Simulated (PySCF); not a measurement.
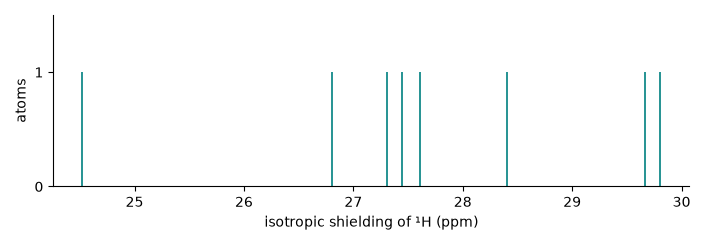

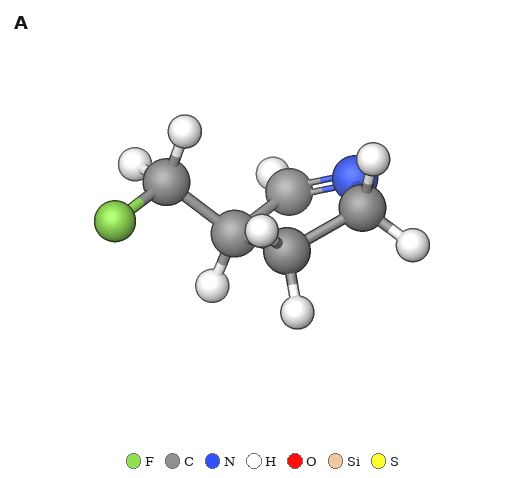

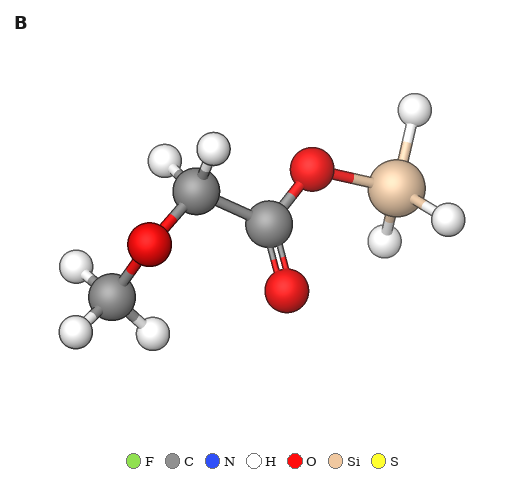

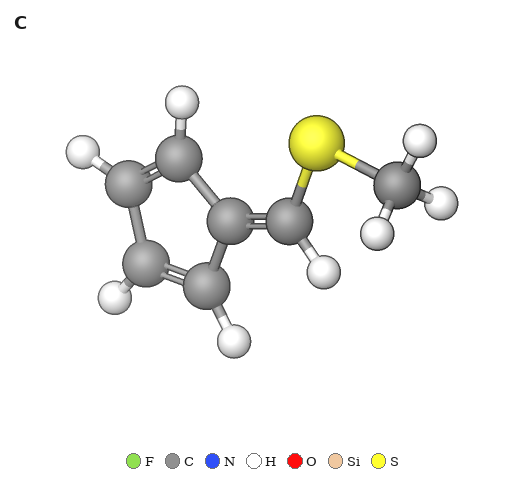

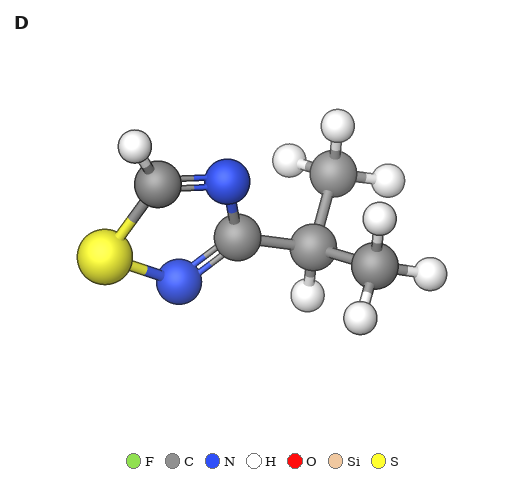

The sticks are computed shieldings of one of the molecules, for one fixed geometry (GFN2-xTB) with near-equal lines merged to their mean. Low shielding means a high chemical shift. Method: GIAO PBE0/pcSseg-1 NMR shielding, non-relativistic, gas phase (PySCF 2.14.0).

Match the spectrum to a structure.

A, `FC[C@H]1C=NCC1`. Its 8 H atoms give lines at 24.52, 26.80, 27.31, 27.45, 27.61, 28.41, 29.66, 29.81 ppm.

The geometry is semi-empirical. Around Si such bond lengths and angles can be off by a tenth of an ångström or more and by several degrees, and values that hang on the shape move with them.

Cost: 4 timed runs behind this (PBE0/pcSseg-1 NMR shielding; inputs of 15 to 16 atoms) needed 16 to 31 s of wall time each, on one thread of Arm Neoverse V1 or Arm Neoverse V2. The hosts were shared, so the times are rough.
